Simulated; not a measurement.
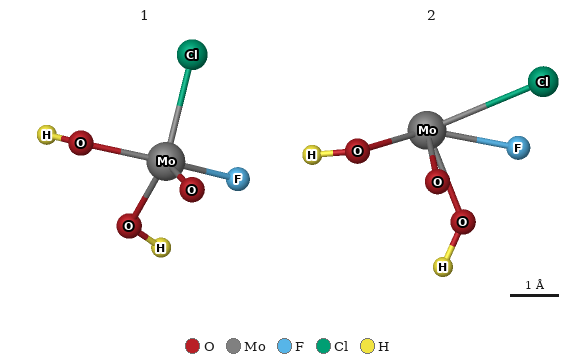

Two geometries of MoH₂O₃ClF (coarse preliminary run), drawn at one scale. One is the start of a relaxation, the other its converged end. A ball-and-stick model, seen at a tilt.

Method: RKS PBE-D4/def2-SVP. (force threshold 0.03 eV/Å; at most 200 steps)

Q: Which one is relaxed?

A: Structure 1 is the relaxed one. The start comes from a force field. After 30 accepted moves (32 points after the start) the energy has fallen by 14.336 eV. The largest force component goes from 11 to 0.02 eV/Å. The line search rejected the trial steps at points 12, 23 of the run, counted from 0. The Cl atom moves most after the best rigid fit: 1.47 Å. Largest moves by element: Cl 1.47 Å, Mo 1.15 Å, O 0.99 Å, H 0.85 Å, F 0.72 Å. Among the contacts that change: Cl–F 1.980 → 2.901 Å, O–O 1.845 → 2.724 Å, Mo–O 2.137 → 1.676 Å, Cl–Mo 2.744 → 2.312 Å. Bond angles that change, for instance: O–Mo–O 52.0° → 100.2°, O–Mo–O 68.5° → 113.2°, O–Mo–Cl 93.6° → 136.1°. Cost: 73 s on 4 threads of Arm Neoverse V2, on a shared host.
